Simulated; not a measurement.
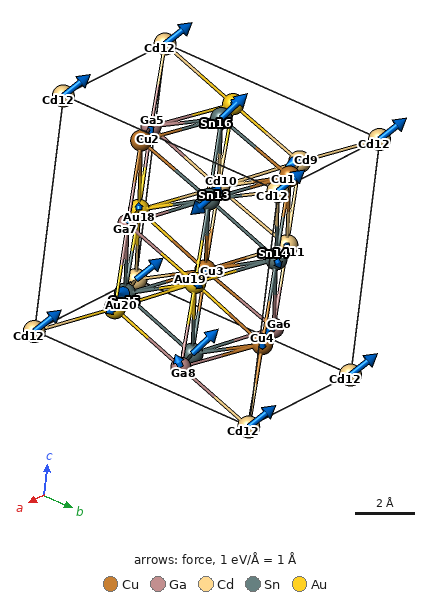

Starting geometry of solid CdGaCuSnAu (a generated structure, set up in P1) (coarse preliminary run) with the computed forces as blue arrows. The picture is a ball-and-stick view of the cell of the calculation, seen slightly off an axis.

Case: elements placed on the fcc lattice with unlike neighbours.

The calculation used an electronic-structure code, DFT PBE, scalar-relativistic, plane waves, PAW.

The input:
```yaml
crystal:
  lattice:
    - [-6.45899232, 4.30599488, 2.15299744]
    - [6.45899232, 4.30599488, -2.15299744]
    - [-2.15299744, -4.30599488, -6.45899232]
  atoms:
    - { symbol: Cu, position: [0.5508629761, 0.853331045, 0.9027151424] }
    - { symbol: Cu, position: [0.5994208885, 0.1980993881, 0.8001761597] }
    - { symbol: Cu, position: [0.3469017454, 0.445943833, 0.2946199895] }
    - { symbol: Cu, position: [0.8497049518, 0.9503173293, 0.2962820779] }
    - { symbol: Ga, position: [0.1538735467, 0.0468238948, 0.6999495224] }
    - { symbol: Ga, position: [0.3976630419, 0.8011317509, 0.2041816762] }
    - { symbol: Ga, position: [0.7526175146, 0.2489869586, 0.5005204697] }
    - { symbol: Ga, position: [0.952851297, 0.6463217304, 0.0978953523] }
    - { symbol: Cd, position: [0.0971910998, 0.6989224725, 0.8023742355] }
    - { symbol: Cd, position: [0.1985788768, 0.3967802122, 0.5944524028] }
    - { symbol: Cd, position: [0.250526107, 0.7531094846, 0.5022189381] }
    - { symbol: Cd, position: [0.0039877646, 0.000471124, 0.9987773998] }
    - { symbol: Sn, position: [0.6530709568, 0.5527451434, 0.707022367] }
    - { symbol: Sn, position: [0.6981562062, 0.9017502298, 0.604042056] }
    - { symbol: Sn, position: [0.4503486746, 0.1477565347, 0.0961695802] }
    - { symbol: Sn, position: [0.4992739074, 0.4982810514, 0.9943466545] }
    - { symbol: Au, position: [0.0511227556, 0.3542363837, 0.897278547] }
    - { symbol: Au, position: [0.3046031586, 0.1026299434, 0.4023293643] }
    - { symbol: Au, position: [0.7972791832, 0.5979864337, 0.4018646946] }
    - { symbol: Au, position: [0.8998115134, 0.2997591612, 0.1961094703] }
  symmetry: { detect: false }
basis:
  ecutwfc: 420
kpoints:
  mp_grid: { grid: [2, 2, 2], shift: [0.5, 0.5, 0.5] }
hamiltonian:
  xc: pbe
scf:
  occupations: { method: gaussian, width: 0.1 }
  lower_state_search: "off"
output:
  forces: true
  stress: true
  eigenvalues: true
relax:
  adjacent_minimum: "off"
  f_tol: 0.04
  max_steps: 50
  cell: { stress_tol: 0.3 }
```

Launched with:
```bash
dft run input.yaml --threads 4 --pin off --max-ram 9216MiB --backend cpu --events-out ev --progress --plain --runs-dir out
```

Is this structure relaxed? If not, where do the atoms go?

It isn't relaxed: the largest force vector, on Sn16, is 1.25 eV/Å. The final displacements have little in common with the starting forces (cosine between the two patterns 0.16). Cd12 moves most relative to the cell: 2.38 Å along [0 −1 2]. Largest moves by element: Cd 2.38 Å, Cu 2.07 Å, Au 2.03 Å, Ga 1.85 Å, Sn 1.36 Å. Cell: a 8.056 → 6.606 Å (−18.0 %), b 8.056 → 8.549 Å (+6.1 %), c 8.056 → 8.678 Å (+7.7 %), α 106.6° → 110.7°, β 106.6° → 105.8°, γ 115.4° → 105.6°. Volume +1.0 %. Some distances before and after: Cd12–Au17 3.085 → 7.337 Å, Cu3–Au18 3.041 → 6.851 Å, Cu4–Ga5 3.091 → 6.226 Å, Cu4–Cd9 5.270 → 2.716 Å. New bonds form: Cu3–Ga5 (4.29 → 2.56 Å), Cu3–Ga8 (4.26 → 2.53 Å), Cu4–Cd9 (5.27 → 2.72 Å). Bond angles that change, for instance: Cd9–Cd12–Au20 178.8° → 76.0°, Cu3–Sn15–Ga7 90.1° → 170.8°, Cu1–Cu4–Ga7 90.1° → 163.3°. The space group stays P1 (No. 1). After 30 accepted moves (33 points after the start) the energy has fallen by 183 meV per atom. Largest force component: 1.2 eV/Å at the start, 0.032 eV/Å at the end. Pressure: −2.02 GPa at the start and −0.15 GPa at the end. The line search rejected the trial step at point 26 of the run. The SCF was repeated twice at an unchanged geometry on a basis and grid sized afresh for the cell, which shifted the energy by 2.5 meV per atom at most. The run took 12 min on 4 threads of Arm Neoverse V2, on a shared host, peak memory 1.9 GiB.

Limits of the set-up: the k-point mesh is coarse for a cell with partly filled bands.
